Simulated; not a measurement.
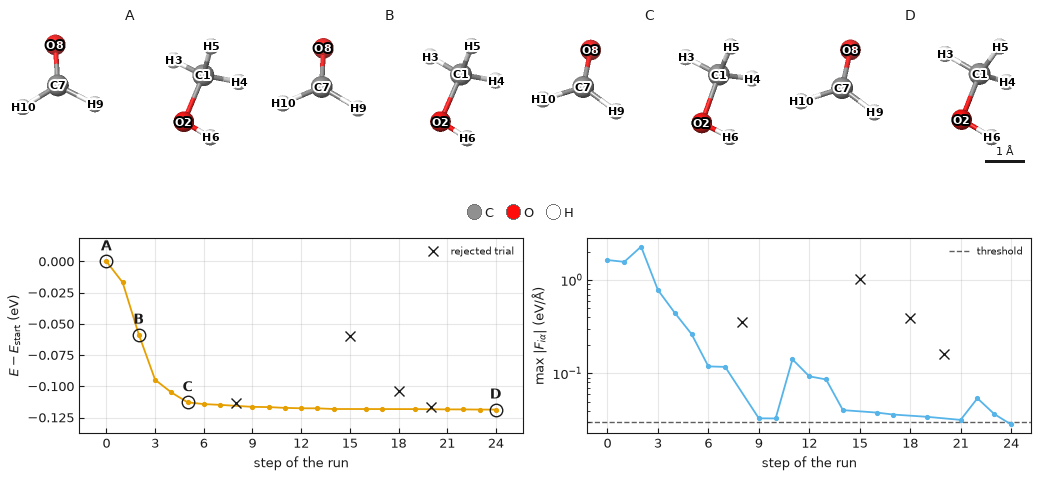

Frames of a relaxation of C$_{2}$H$_{6}$O$_{2}$ (coarse preliminary run), marked on the history of the run. The picture is a ball-and-stick view, seen at a tilt.

All numbers below come from RKS PBE-D4/def2-SVP. (force threshold 0.03 eV/Å; at most 250 steps)

Describe the path.

Answer. The energy falls by 0.119 eV in 20 accepted moves (24 points after the start). The largest force component goes from 1.6 to 0.028 eV/Å. The line search rejected the trial steps at points 8, 15, 18, 20 of the run, counted from 0. The atom that moves furthest after the best rigid fit is O8 (0.43 Å). Largest moves by element: O 0.43 Å, H 0.41 Å, C 0.14 Å. Some distances before and after: C7–H10 1.105 → 1.134 Å, C1–H4 1.094 → 1.117 Å, C1–H5 1.095 → 1.117 Å, C1–H3 1.088 → 1.108 Å. The run took 13 s on 4 threads of Arm Neoverse V2, on a shared host. From step 0 to 2: O8 moves most (0.28 Å), energy −0.059 eV. From step 2 to 5: O8 moves most (0.19 Å), energy −0.054 eV. From step 5 to 24: H5 moves most (0.24 Å), energy −0.006 eV.

```csv
step,"E − E(0), eV","largest force component, eV/Å",note
0,0.0000,1.6378,
1,-0.0168,1.5662,
2,-0.0587,2.2792,
3,-0.0948,0.7823,
4,-0.1049,0.4457,
5,-0.1128,0.2640,
6,-0.1142,0.1189,
7,-0.1148,0.1174,
8,-0.1136,0.3562,rejected
9,-0.1165,0.0330,
10,-0.1166,0.0329,
11,-0.1173,0.1414,
12,-0.1176,0.0930,
13,-0.1176,0.0862,
14,-0.1182,0.0404,
15,-0.0594,1.0208,rejected
16,-0.1182,0.0381,
17,-0.1182,0.0362,
18,-0.1034,0.3951,rejected
19,-0.1182,0.0343,
20,-0.1168,0.1610,rejected
21,-0.1185,0.0318,
22,-0.1185,0.0541,
23,-0.1186,0.0367,
24,-0.1187,0.0284,
```

Limits of the set-up: the start holds two separate molecules, 2.3 Å apart at their closest, whose relative position is a soft coordinate.
